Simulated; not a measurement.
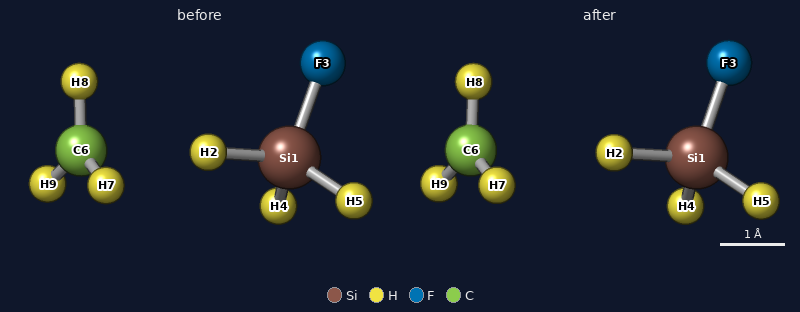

The structure of CH6FSi (multiplicity 2) before (left) and after (right) a relaxation, at one scale.

Style: ball-and-stick. Shown at a tilt.

The run was meant to prepare an end point of a later path (reaction) calculation, from a guessed geometry; whether the relaxed structure still is that end point isn't judged here.

Level of theory: UKS PBE-D4/6-31G* in the program. (collinear spin; force threshold 0.03 eV/Å; at most 50 steps)

Q: What changed between the two?

A: Over 5 geometry steps the energy falls by 0.020 eV. Largest force component: 0.62 eV/Å at the start, 0.0032 eV/Å at the end. The atom that moves furthest after the best rigid fit is C6 (0.19 Å). Largest moves by element: C 0.19 Å, H 0.16 Å, Si 0.13 Å, F 0.12 Å. Among the contacts that change: Si1–H2 1.476 → 1.501 Å. The run took 16 s on 1 thread of Arm Neoverse V2 (shared host), peak memory 0.14 GiB.

Limits of the set-up: the start holds two separate molecules, 2.3 Å apart at their closest, whose relative position is a soft coordinate.
